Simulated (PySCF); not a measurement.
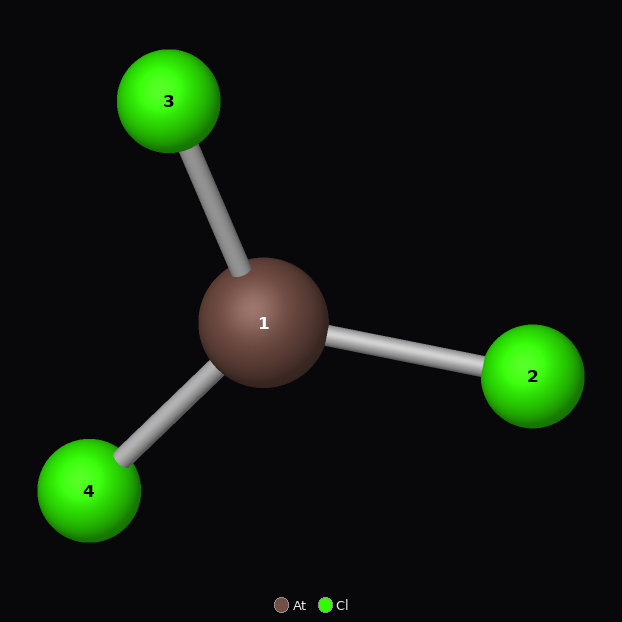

Atoms carry their numbers in the input. Computed geometry: PBE/def2-SVP with core potentials optimisation.

Question: Describe the coordination of atom 1.

Answer: At1 has 3 neighbours (Cl2 at 2.56, Cl3 at 2.56, Cl4 at 2.56 Å); the arrangement is trigonal planar.

Time and hardware: the calculation behind this (4 atoms in its input) took 25 s of wall time on 2 threads of Arm Neoverse N1. The host was shared with other jobs.
